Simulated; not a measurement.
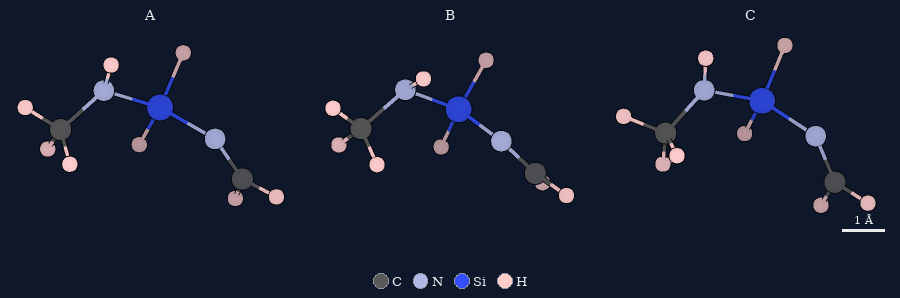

3 geometries from one relaxation of C2H8N2Si (coarse preliminary run), in shuffled order. The picture is a ball-and-stick view, seen from a free direction.

The start comes from a force field.

All numbers below come from RKS PBE-D4/def2-SVP. (force threshold 0.03 eV/Å; at most 200 steps)

Question: Put them in the order of the run, from the start to the converged end.

Answer: B, A, C. They are steps 0, 3, 14, at +75.8 kJ/mol, +11.7 kJ/mol relative to the last. After 13 accepted moves (14 points after the start) the energy has fallen by 75.8 kJ/mol. The largest force component goes from 3.2 to 0.025 eV/Å. The line search rejected the trial step at point 12 of the run, counted from 0. The largest moves after the best rigid fit, 0.77 Å, are those of H atoms. By element the largest moves are H 0.77 Å, N 0.42 Å, Si 0.23 Å, C 0.22 Å. Some distances before and after: N–Si 1.655 → 1.734 Å, N–Si 1.703 → 1.781 Å, C–H 1.177 → 1.117 Å, C–N 1.501 → 1.453 Å. Bond angles that change, for instance: Si–N–H 102.5° → 116.7°, C–N–H 102.3° → 113.6°, C–N–Si 113.8° → 123.4°. Among other motions, groups turn about N–Si by about 40°.

Time and hardware: the run behind this (13 atoms in its input) took 16 s (wall time) on 4 threads of Arm Neoverse V2. The command was `dft run in.yaml --threads 4 --pin off --events-out ev --progress --plain --max-ram 10444MiB`. The host was shared, and the program was a development build.
